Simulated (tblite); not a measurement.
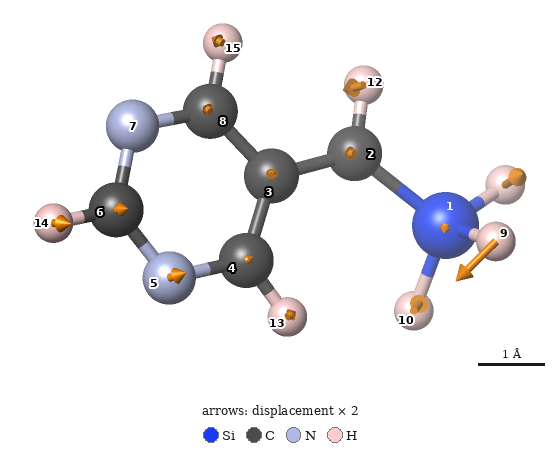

This is a relaxation of C₅H₇N₂Si (multiplicity 2). The starting structure is drawn; orange arrows show the displacements, magnified 2 times. The two geometries are superimposed by the best rigid fit.

Style: ball-and-stick. Shown at a tilt.

Theory: GFN2-xTB geometry optimisation, gas phase (tblite). 

Atoms of which element are displaced furthest, and by how much?

Hydrogen: up to 0.44 Å, against 0.16 Å for nitrogen.

Describe the change and its energy.

The atom that moves furthest after the best rigid fit is an H atom (0.44 Å). Largest moves by element: H 0.44 Å, N 0.16 Å, C 0.11 Å, Si 0.07 Å. Among the contacts that change: C–C 1.469 → 1.389 Å, C–Si 1.792 → 1.868 Å, C–C 1.383 → 1.425 Å, C–N 1.347 → 1.310 Å. Among the angles between lasting bonds that change: Si–C–H 115.2° → 118.6°, C–Si–H 110.2° → 107.1°, C–C–C 120.8° → 123.0°. Among other motions, torsion angles change about C–Si by about 20°. The energy falls by 6.89 kcal/mol in 87 geometry steps.

Cost: the GFN2-xTB geometry optimisation behind this (15 atoms in its input) took 0.45 s (wall time) on one thread of Arm Neoverse V2, with a peak memory of 0.18 GiB. The host was shared, so the time is rough.
